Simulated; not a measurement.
# Dielectric function and optical constants of Ba2PF (model structure)

Wanted: where Ba2PF (model structure) starts to absorb, how strongly, and its refractive index. The cell was made here by substitution or stacking, whether or not such a phase is known. It was built so: All Cl replaced by F and N replaced by P in the R-3m structure of Ba2NCl.

Calculated with an electronic-structure code; DFT, PBE, plane-wave PAW, default files, scalar-relativistic, independent-particle optical response without local fields.

**1. Starting point**

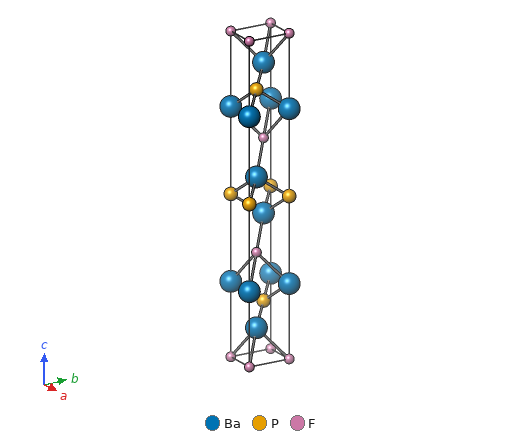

The starting structure, seen slightly off an axis (barium blue, phosphorus orange, fluorine pink). This picture shows the conventional cell, with its axes. Bonds to atoms that aren't drawn are left out. Some periodic images of atoms are drawn too.

**2. Relaxation**

Spectra hang on bond lengths, so the cell is first brought to its minimum.

This step: DFT, PBE, plane-wave PAW, default files, scalar-relativistic, relaxation.

input.yaml

```yaml
crystal:
  lattice:
    - [2.03837759, 1.17685785, 7.54520794]
    - [-2.03837759, 1.17685785, 7.54520794]
    - [0.0, -2.3537157, 7.54520794]
  atoms:
    - { symbol: Ba, position: [0.76854418, 0.76854418, 0.76854418] }
    - { symbol: Ba, position: [0.23145582, 0.23145582, 0.23145582] }
    - { symbol: P, position: [0.5, 0.5, 0.5] }
    - { symbol: F, position: [0.0, 0.0, 0.0] }
kpoints:
  mp_grid: { grid: [7, 7, 7] }
scf:
  occupations: { method: fermi_dirac, width: 0.05 }
hamiltonian:
  xc: pbe
  pseudopotentials: { kind: paw }
output:
  forces: true
  stress: true
relax:
  f_tol: 0.02
  max_steps: 50
  cell: {}
```

Command:

```
$ dft run input.yaml --threads 2 --pin off --max-ram 5120MiB --backend cpu --events-out ev --progress --plain --runs-dir out
```

Numbers of over 12 decimals in the logs are rounded to 6 here.

Output:

```text
basis.fft_grid_basis auto: the FFT boxes are laid along the combinations [[1, 0, -1], [0, 1, -1], [0, 0, 1]] of the cell's own vectors, 4.077, 4.077 and 7.904 Å long. The dense box has 30×30×54 points. Along the cell's own vectors, as sized, it would have 54×54×54, 3.24 times as many. Of the 12 symmetry operations that the crystal satisfies within crystal.symmetry.tolerance (time reversal apart; of a slab, those that [...]
Engine: dft, x86_64-unknown-linux-gnu
Pseudopotentials: kind: paw
Pseudopotential: Ba, paw, valence charge 10, recommended cutoff 420 eV (normal), Ba.paw
Pseudopotential: P, paw, valence charge 5, recommended cutoff 420 eV (normal), P.paw
Pseudopotential: F, paw, valence charge 7, recommended cutoff 420 eV (normal), F.paw
Functional definition: PBE
  parameter kappa = 0.804
  parameter beta = 0.066725
  exchange = pbe_x(kappa = kappa, mu = beta*pi^2/3)
  correlation = pbe_c(beta = beta)
Crystal: 4 atoms, lattice volume = 108.600 Å³
Basis set: ecut = 420 eV, 2095 PW (Γ), FFT grids on a1−a3, a2−a3, a3, exchange–correlation on 60×60×108 points (8 copies of the dense FFT grid, shifted against one another)
Bands: 20, of which v1, the nominal top of the filled ones, is band 16 counted from 1 (15 counted from 0)
Symmetry: 12 space group operations
Space group: R-3m (ITA 166), of the structure as read, at distance tolerance 4.8e-5 Å
k-points: 44 of 343
Non-local potential: Ba, projectors of the file, l = 0: 3, l = 1: 2, l = 2: 2, l = 3: 2
Non-local potential: P, projectors of the file, l = 0: 2, l = 1: 2, l = 2: 2
Non-local potential: F, projectors of the file, l = 0: 2, l = 1: 2, l = 2: 1
PAW form: soft (Blöchl's): semilocal exchange-correlation on the pseudo side does not see the compensation charge
PAW one-centre angular grid: Ba, 194 points (default); XC on 64 Gauss nodes
PAW one-centre angular grid: P, 110 points (default); XC on 64 Gauss nodes
PAW one-centre angular grid: F, 110 points (default); XC on 64 Gauss nodes
Initial density: superposition of atomic densities (neutral atoms: chi_scale 0, normalization atom), corrected by the library's trained network
Initial wavefunctions: pseudopotential atomic-orbital guess
Functional: x = pbe(κ = 0.804, μ = 0.219515), c = pbe(β = 0.066725)
SCF iter   1: F=—  HF=-13465.778674 eV  |F-HF|=—  |Δ(HF+E_count)|=         —  Δρ=3.56e-3  dr2=1.50e-2  ethr=1.77e-3  ⟨swp⟩=8.5  Hψ=5853  notcnv=0
preconditioner: auto → Resta (q_TF=auto, 2.226 Å⁻¹)  ε∞=4.1  [insulator: Δε(μ)=1.042 eV  Ē_g=10.238 eV  σ=0.050 eV  W_gap=1.00  n_scr=22 (ndim 8)  ℏωp=18.2 eV  f_vac=0.070  D(μ)=0.00/eV (n_scr^D=0)  ε∞_Penn≈4.1]
SCF iter   2: F=—  HF=-13465.776820 eV  |F-HF|=—  |Δ(HF+E_count)|=   1.85e-3  Δρ=2.02e-3  dr2=3.11e-3  ethr=4.68e-5  ⟨swp⟩=2.0  Hψ=1661  notcnv=0
SCF iter   3: F=—  HF=-13465.776989 eV  |F-HF|=—  |Δ(HF+E_count)|=   1.69e-4  Δρ=9.36e-4  dr2=1.03e-3  ethr=9.73e-6  ⟨swp⟩=2.0  Hψ=1377  notcnv=0
SCF iter   4: F=—  HF=-13465.777114 eV  |F-HF|=—  |Δ(HF+E_count)|=   1.24e-4  Δρ=2.25e-4  dr2=6.84e-5  ethr=3.23e-6  ⟨swp⟩=2.2  Hψ=1236  notcnv=0
SCF iter   5: F=—  HF=-13465.777139 eV  |F-HF|=—  |Δ(HF+E_count)|=   2.51e-5  Δρ=6.17e-5  dr2=3.71e-6  ethr=2.14e-7  ⟨swp⟩=3.0  Hψ=1666  notcnv=0
SCF iter   6: F=-13465.777142 eV  HF=-13465.777142 eV  |F-HF|=8.36e-8  |Δ(HF+E_count)|=   3.54e-6  Δρ=9.13e-6  dr2=9.04e-8  ethr=3.13e-10  ⟨swp⟩=4.3  Hψ=4622  notcnv=0
SCF 1 converged in 6 iterations: F = -13465.777142 eV  dr2 = 9.04e-8
  greatest PAW one-centre occupation: 0.957 electrons in one spin orbital (limit 2), on the Ba atom at site 1 (counted from 0), in its partial waves of l = 0
relax step   1: F+E_penalty+E_count = -13465.77714241 eV  Δ(F+E_penalty+E_count) = +0.000e0 eV  max|allowed force component| = 5.160e0 eV/Å  Δτ_max = 0.0000 Å  P = +17.635 GPa  Ω = 108.600 Å³  (6 SCF iters, dr2 threshold 1.00e-7 eV, accepted)
Crystal: 4 atoms, lattice volume = 114.865 Å³
Basis set: ecut = 420 eV, 2227 PW (Γ), FFT grids on a1−a3, a2−a3, a3, exchange–correlation on 60×60×108 points (8 copies of the dense FFT grid, shifted against one another)
Initial density: handed on by an earlier stage of this run
Initial wavefunctions: those handed on with the density
SCF iter   1: F=—  HF=-13467.986550 eV  |F-HF|=—  |Δ(HF+E_count)|=         —  Δρ=1.90e-2  dr2=1.48e0  ethr=3.10e-3  ⟨swp⟩=8.8  Hψ=5528  notcnv=0
preconditioner: auto → Resta (q_TF=auto, 2.205 Å⁻¹)  ε∞=4.0  [insulator: Δε(μ)=0.690 eV  Ē_g=10.281 eV  σ=0.050 eV  W_gap=1.00  n_scr=22 (ndim 8)  ℏωp=17.7 eV  f_vac=0.036  D(μ)=0.01/eV (n_scr^D=0)  ε∞_Penn≈4.0]
SCF iter   2: F=—  HF=-13467.679205 eV  |F-HF|=—  |Δ(HF+E_count)|=   3.07e-1  Δρ=6.73e-3  dr2=1.22e-1  ethr=3.10e-3  ⟨swp⟩=3.0  Hψ=1685  notcnv=0
SCF iter   3: F=—  HF=-13467.657501 eV  |F-HF|=—  |Δ(HF+E_count)|=   2.17e-2  Δρ=3.20e-3  dr2=1.55e-2  ethr=3.83e-4  ⟨swp⟩=3.8  Hψ=2140  notcnv=0
SCF iter   4: F=—  HF=-13467.654945 eV  |F-HF|=—  |Δ(HF+E_count)|=   2.56e-3  Δρ=1.54e-3  dr2=2.40e-3  ethr=4.84e-5  ⟨swp⟩=2.1  Hψ=1721  notcnv=0
SCF iter   5: F=—  HF=-13467.654567 eV  |F-HF|=—  |Δ(HF+E_count)|=   3.78e-4  Δρ=3.04e-4  dr2=1.40e-4  ethr=7.50e-6  ⟨swp⟩=2.0  Hψ=1564  notcnv=0
SCF iter   6: F=—  HF=-13467.654561 eV  |F-HF|=—  |Δ(HF+E_count)|=   6.53e-6  Δρ=1.00e-4  dr2=1.12e-5  ethr=4.38e-7  ⟨swp⟩=2.8  Hψ=1596  notcnv=0
SCF iter   7: F=-13467.654564 eV  HF=-13467.654563 eV  |F-HF|=5.72e-7  |Δ(HF+E_count)|=   2.79e-6  Δρ=1.69e-5  dr2=2.99e-7  ethr=1.25e-9  ⟨swp⟩=5.0  Hψ=4901  notcnv=0
SCF 2 converged in 7 iterations: F = -13467.654564 eV  dr2 = 2.99e-7
  greatest PAW one-centre occupation: 0.956 electrons in one spin orbital (limit 2), on the Ba atom at site 1 (counted from 0), in its partial waves of l = 0
relax step   2: F+E_penalty+E_count = -13467.65456394 eV  Δ(F+E_penalty+E_count) = -1.877e0 eV  max|allowed force component| = 2.082e0 eV/Å  Δτ_max = 0.1950 Å  P = +6.730 GPa  Ω = 114.865 Å³  energy of the carried Pulay correction = -4.418e-3 eV  (7 SCF iters, dr2 threshold 4.00e-7 eV, accepted)
Crystal: 4 atoms, lattice volume = 118.703 Å³
Basis set: ecut = 420 eV, 2317 PW (Γ), FFT grids on a1−a3, a2−a3, a3, exchange–correlation on 60×60×108 points (8 copies of the dense FFT grid, shifted against one another)
iter 1 solved again at ethr=1.27e-3 eV; its pass at ethr=3.10e-3 eV (dr2=4.08e-1 eV) is discarded
SCF iter   1: F=—  HF=-13468.324459 eV  |F-HF|=—  |Δ(HF+E_count)|=         —  Δρ=1.04e-2  dr2=4.14e-1  ethr=1.27e-3  ⟨swp⟩=1.1  Hψ=7349  notcnv=0
[...]
SCF iter   6: F=—  HF=-13468.237881 eV  |F-HF|=—  |Δ(HF+E_count)|=   1.71e-5  Δρ=4.80e-5  dr2=5.41e-6  ethr=1.81e-7  ⟨swp⟩=2.0  Hψ=1584  notcnv=0
SCF iter   7: F=—  HF=-13468.237882 eV  |F-HF|=—  |Δ(HF+E_count)|=   4.94e-7  Δρ=1.92e-5  dr2=5.84e-7  ethr=1.69e-8  ⟨swp⟩=2.7  Hψ=1812  notcnv=0
SCF iter   8: F=-13468.237882 eV  HF=-13468.237882 eV  |F-HF|=6.48e-8  |Δ(HF+E_count)|=   2.06e-7  Δρ=4.39e-6  dr2=3.18e-8  ethr=1.25e-9  ⟨swp⟩=5.7  Hψ=4086  notcnv=0
SCF 3 converged in 8 iterations: F = -13468.237882 eV  dr2 = 3.18e-8
relax step   3: F+E_penalty+E_count = -13468.23788186 eV  Δ(F+E_penalty+E_count) = -5.833e-1 eV  max|allowed force component| = 7.080e-1 eV/Å  Δτ_max = 0.1325 Å  P = +2.126 GPa  Ω = 118.703 Å³  energy of the carried Pulay correction = -7.004e-3 eV  (8 SCF iters, dr2 threshold 4.00e-7 eV, accepted)
[... from here on, the SCF cycles and remarks between the steps are left out ...]
relax step   4: F+E_penalty+E_count = -13468.36318524 eV  Δ(F+E_penalty+E_count) = -1.253e-1 eV  max|allowed force component| = 3.187e-1 eV/Å  Δτ_max = 0.0695 Å  P = +0.354 GPa  Ω = 120.105 Å³  energy of the carried Pulay correction = -7.928e-3 eV  (7 SCF iters, dr2 threshold 4.00e-7 eV, accepted)
relax step   5: F+E_penalty+E_count = -13468.37921977 eV  Δ(F+E_penalty+E_count) = -1.603e-2 eV  max|allowed force component| = 3.794e-2 eV/Å  Δτ_max = 0.0460 Å  P = -0.170 GPa  Ω = 119.632 Å³  energy of the carried Pulay correction = -7.618e-3 eV  (7 SCF iters, dr2 threshold 4.00e-7 eV, accepted)
relax step   6: F+E_penalty+E_count = -13468.38143047 eV  Δ(F+E_penalty+E_count) = -2.211e-3 eV  max|allowed force component| = 1.247e-3 eV/Å  Δτ_max = 0.0151 Å  P = -0.093 GPa  Ω = 118.796 Å³  energy of the carried Pulay correction = -7.066e-3 eV  (6 SCF iters, dr2 threshold 1.97e-7 eV, accepted)
relax step   7: F+E_penalty+E_count = -13468.38178129 eV  Δ(F+E_penalty+E_count) = -3.508e-4 eV  max|allowed force component| = 1.880e-3 eV/Å  Δτ_max = 0.0035 Å  P = -0.010 GPa  Ω = 118.439 Å³  energy of the carried Pulay correction = -6.830e-3 eV  (6 SCF iters, dr2 threshold 2.36e-8 eV, accepted)
relax step   8: F+E_penalty+E_count = -13468.42250346 eV  Δ(F+E_penalty+E_count) = -4.072e-2 eV  max|allowed force component| = 3.319e-3 eV/Å  Δτ_max = 0.0000 Å  P = +0.486 GPa  Ω = 118.439 Å³  stress off target by 7.06e-1 GPa  SCF on the basis re-selected at this cell (its energy is not comparable with the rows above)  (8 SCF iters)
relax step   9: F+E_penalty+E_count = -13468.42686234 eV  Δ(F+E_penalty+E_count) = -4.359e-3 eV  max|allowed force component| = 2.079e-2 eV/Å  Δτ_max = 0.0010 Å  P = +0.118 GPa  Ω = 119.526 Å³  energy of the carried Pulay correction = -7.298e-4 eV  (6 SCF iters, dr2 threshold 4.00e-7 eV, accepted)
relax step  10: F+E_penalty+E_count = -13468.42677412 eV  Δ(F+E_penalty+E_count) = +8.822e-5 eV  max|allowed force component| = 8.449e-4 eV/Å  Δτ_max = 0.0013 Å  P = -0.003 GPa  Ω = 119.839 Å³  energy of the carried Pulay correction = -9.541e-4 eV  (6 SCF iters, dr2 threshold 3.60e-8 eV, accepted)
Basis set: ecut = 420 eV, 2345 PW (Γ), FFT grids on a1−a3, a2−a3, a3, exchange–correlation on 64×64×100 points (8 copies of the dense FFT grid, shifted against one another)
iter 1 solved again at ethr=4.08e-6 eV; its pass at ethr=3.10e-3 eV (dr2=1.31e-3 eV) is discarded
SCF iter   1: F=—  HF=-13468.427921 eV  |F-HF|=—  |Δ(HF+E_count)|=         —  Δρ=8.22e-5  dr2=1.20e-6  ethr=4.08e-6  ⟨swp⟩=2.5  Hψ=7686  notcnv=0
eigensolver tolerance schedule: the retry pair's looser diagonalisation over-reported the residual by 1091.23 of it (diagonalisation noise at an unbounded share of the residual, at the tolerance the schedule requests for it); recorded, not acted on — ethr = c·dr2/N_el stays at c = 1.0e-1
preconditioner: auto → Resta (q_TF=auto, 2.189 Å⁻¹)  ε∞=3.7  [insulator: Δε(μ)=1.197 eV  Ē_g=10.461 eV  σ=0.050 eV  W_gap=1.00  n_scr=22 (ndim 8)  ℏωp=17.3 eV  f_vac=0.000  D(μ)=0.00/eV (n_scr^D=0)  ε∞_Penn≈3.7]
SCF iter   2: F=—  HF=-13468.427918 eV  |F-HF|=—  |Δ(HF+E_count)|=   3.19e-6  Δρ=3.88e-5  dr2=5.01e-7  ethr=3.74e-9  ⟨swp⟩=3.0  Hψ=1702  notcnv=0
SCF iter   3: F=—  HF=-13468.427921 eV  |F-HF|=—  |Δ(HF+E_count)|=   2.75e-6  Δρ=1.96e-5  dr2=6.12e-8  ethr=1.57e-9  ⟨swp⟩=2.0  Hψ=1400  notcnv=0
SCF iter   4: F=—  HF=-13468.427921 eV  |F-HF|=—  |Δ(HF+E_count)|=   7.91e-7  Δρ=1.30e-6  dr2=2.43e-9  ethr=1.91e-10  ⟨swp⟩=2.0  Hψ=1429  notcnv=0
SCF iter   5: F=—  HF=-13468.427921 eV  |F-HF|=—  |Δ(HF+E_count)|=  1.82e-12  Δρ=6.56e-7  dr2=4.26e-10  ethr=7.60e-12  ⟨swp⟩=2.0  Hψ=1083  notcnv=0
SCF iter   6: F=-13468.427921 eV  HF=-13468.427921 eV  |F-HF|=3.46e-11  |Δ(HF+E_count)|=  2.40e-10  Δρ=1.31e-7  dr2=2.62e-11  ethr=1.00e-12  ⟨swp⟩=4.0  Hψ=4370  notcnv=0
SCF 11 converged in 6 iterations: F = -13468.427921 eV  dr2 = 2.62e-11
relax step  11: F+E_penalty+E_count = -13468.42792135 eV  Δ(F+E_penalty+E_count) = -1.147e-3 eV  max|allowed force component| = 9.136e-4 eV/Å  Δτ_max = 0.0000 Å  P = +0.003 GPa  Ω = 119.839 Å³  stress off target by 1.78e-2 GPa  SCF on the basis re-selected at this cell (its energy is not comparable with the rows above)  (6 SCF iters)
basis re-selected at this cell: Δ(F+E_penalty+E_count) = -1.147e-3 eV, ΔP = +0.006 GPa vs the last step (what re-selecting the basis moved, of the pressure what is left beyond the Pulay correction that the steps carried, after the strain that the cell walked since its last selection, with what the two solves' SCF thresholds leave and, on support functions, any second-order correction that the steps lacked; it is no measure of the basis error at this ecutwfc). The dense FFT grid was sized anew with the basis: this SCF ran on 32×32×50 points, the steps before it on 30×30×50, so part of this shift can come from that change (see relax.cell in the input reference). [rest of the remark cut]
SCF converged after 6 iterations
Free energy (F): -13468.427921 eV
Harris-Foulkes:  -13468.427921 eV  (|F-HF|=3.46e-11)
Internal energy: -13468.427920 eV  (E = F + TS)
E sigma→0 (E₀):  -13468.427921 eV
Entropy (-TS):   -0.000001 eV (-0.000 meV/atom)
Fermi energy:    7.512923 eV
--- Per-component energies (eV) ---
  E_band       = -126.935663
  E_kinetic    = 613.734163
  E_local      = -1323.888091  (includes V_loc(G=0)·N_el)
  E_nonlocal   = 221.407244
  E_hartree    = 471.492075
  E_xc         = -479.255087
  E_vxc        = -436.556651  (∫ρ·V_xc dr)
  E_paw        = -11221.139261  (= ΣΔE_a)
  E_vpaw       = -144.618546  (= ΣTr[D̂ρ^β])
  E_aug_tail   = 0.002042  (compensation charges beyond the density's cutoff)
  E_ewald      = -1750.781005
  E_smearing   = -0.000001  (= −TS)
  E_closure    = 0.000000  (closes the sum)
  Σ components = -13468.427921   (vs F -13468.427921, Δ=0.00e0)
--- Forces (eV/Å), atoms counted from 1 ---
  atom   1  Ba    -0.00000000    -0.00000000     0.00091363
  atom   2  Ba     0.00000000     0.00000000    -0.00091363
  atom   3  P     -0.00000000     0.00000000    -0.00000000
  atom   4  F      0.00000000    -0.00000000    -0.00000000
  max |Σ_I F_I| component: 1.73e-18 eV/Å
--- Stress (GPa, compression-positive) ---
        0.013695       0.000000      -0.000000
        0.000000       0.013695      -0.000000
       -0.000000      -0.000000      -0.017750
  P = ⅓ Tr σ = 0.0032 GPa (0.032 kbar)
--- Relaxed structure (9 steps of the walk, 9 accepted, 2 SCFs on fresh bases) ---
  F+E_penalty+E_count = -13468.42792135 eV   max|allowed force component| = 9.136e-4 eV/Å   (the final SCF, on the basis selected at the relaxed cell)
  cell:  # Å, volume = 119.8387 Å³
    - [2.255601, 1.302272, 6.799576]
    - [-2.255601, 1.302272, 6.799576]
    - [4.325130220560592e-18, -2.604544, 6.799576]
  atoms:
    - { symbol: Ba, position: [0.748134, 0.748134, 0.748134] }
    - { symbol: Ba, position: [0.251866, 0.251866, 0.251866] }
    - { symbol: P, position: [0.5, 0.5, 0.5] }
    - { symbol: F, position: [-4.442543854664153e-19, -4.442543854664156e-19, -4.442543854664155e-19] }
```

It took 12 s on 2 threads of AMD EPYC 9R45, shared host; peak memory 0.51 GiB; 24 s of CPU time.

Relaxation path:

| step | energy less that of the first step (eV) | largest force component (eV/Å) | pressure (GPa) | volume (Å³) |
| --- | --- | --- | --- | --- |
| 1 | 0.0000 | 5.1596 | 17.64 | 108.60 |
| 2 | -1.8774 | 2.0818 | 6.73 | 114.87 |
| 3 | -2.4607 | 0.7080 | 2.13 | 118.70 |
| 4 | -2.5860 | 0.3187 | 0.35 | 120.10 |
| 5 | -2.6021 | 0.0379 | -0.17 | 119.63 |
| 6 | -2.6043 | 0.0012 | -0.09 | 118.80 |
| 7 | -2.6046 | 0.0019 | -0.01 | 118.44 |
| 8* | -2.6454 | 0.0033 | 0.49 | 118.44 |
| 9 | -2.6497 | 0.0208 | 0.12 | 119.53 |
| 10 | -2.6496 | 0.0008 | 0.00 | 119.84 |
| 11* | -2.6508 | 0.0009 | 0.00 | 119.84 |

Relaxation steps marked * repeat the geometry before them on a plane-wave basis chosen anew for their cell, so energy and pressure can jump there.

The run keeps the 12 symmetry operations that it works with, so distortions that break them were not tested.

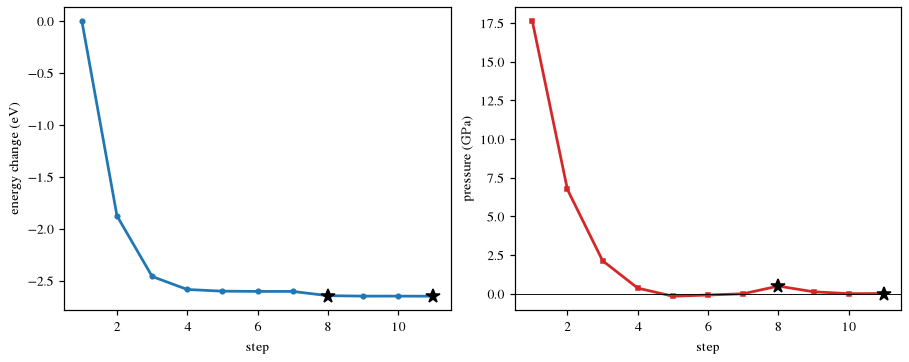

Energy and pressure along the relaxation. Stars mark steps on a basis chosen anew.

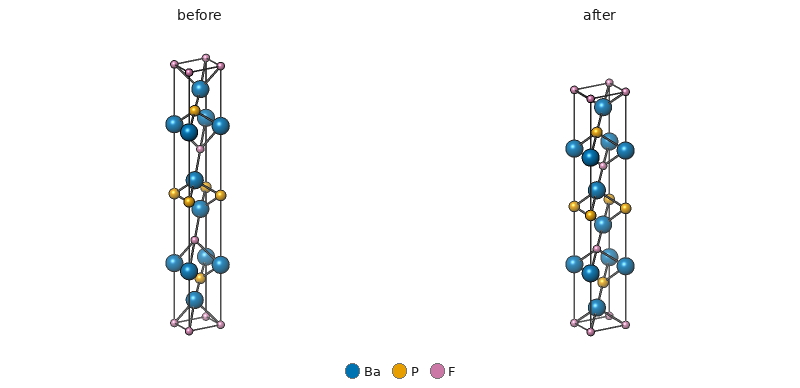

Before and after, at one scale. Bonds to atoms that aren't drawn are left out.

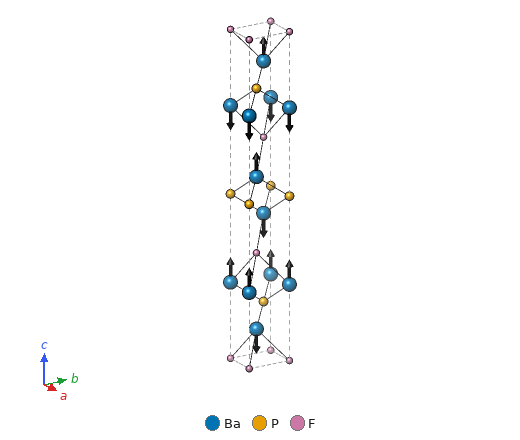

Displacements in the relaxation, exaggerated, measured against the changing cell; the longest in the cell stands for 0.42 Å. Bonds to atoms that aren't drawn are left out. Some periodic images of atoms are drawn too.

| conventional cell, symmetrised | before | after | change |
| --- | --- | --- | --- |
| a (Å) | 4.077 | 4.511 | +10.7 % |
| b (Å) | 4.077 | 4.511 | +10.7 % |
| c (Å) | 22.636 | 20.399 | -9.9 % |
| volume (Å³/atom) | 27.15 | 29.96 | +10.3 % |

The atoms that moved most (Å, as changes of fractional coordinates times the final cell):

| atom | dx | dy | dz | length |
| --- | --- | --- | --- | --- |
| Ba1 | 0.000 | 0.000 | -0.416 | 0.416 |
| Ba2 | 0.000 | 0.000 | 0.416 | 0.416 |

The relaxation ends with a largest force component of 9.1e-4 eV/Å and a pressure of 0.00 GPa.

(Part 1 of 3 ends here.)

[Logs are printed without paths, hosts, clocks, repeated set-up lines and the standing remarks that a program may print on its own settings, such as how far it seeks lower states.]

[Hosts, paths, dates, database ids (printed as entryN), source tags and the programs' standing remarks are cut or masked in the printed files.]
